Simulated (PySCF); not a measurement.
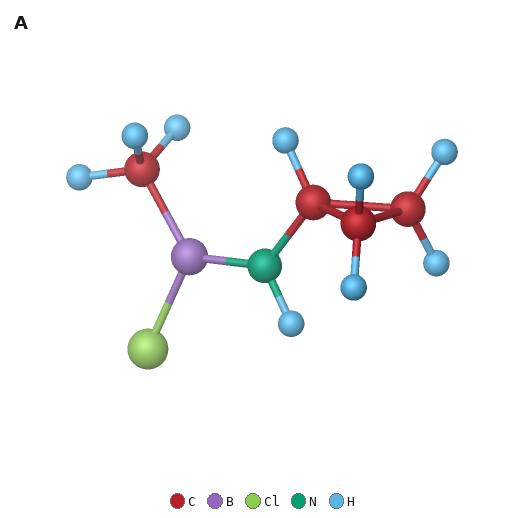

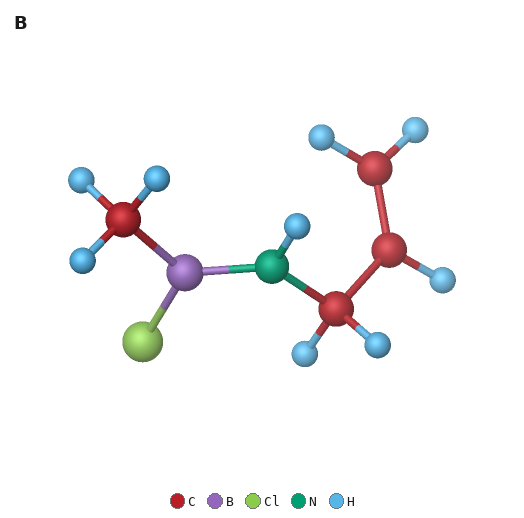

2 stationary structures of one formula. Geometries: GFN2-xTB. Electronic energies: PBE0/pcSseg-1 (PySCF 2.14.0), without zero-point energy. No frequency run is at hand to confirm each as a minimum. Each is one conformer, not always the lowest.

**Which is lowest in energy, and by how much?**

B is lowest; A lies 0.166 eV above it. A is `CB(Cl)NC1CC1`, B is `C=CCNB(C)Cl`.

The geometry is semi-empirical. Around B such bond lengths and angles can be off by a tenth of an ångström or more and by several degrees, and values that hang on the shape move with them.

Of two timed runs behind this (PBE0/pcSseg-1 NMR shielding; inputs of 16 atoms), the shorter took 27 s of wall time and the longer 34 s, on one thread of Arm Neoverse V1. The hosts were shared with other jobs.
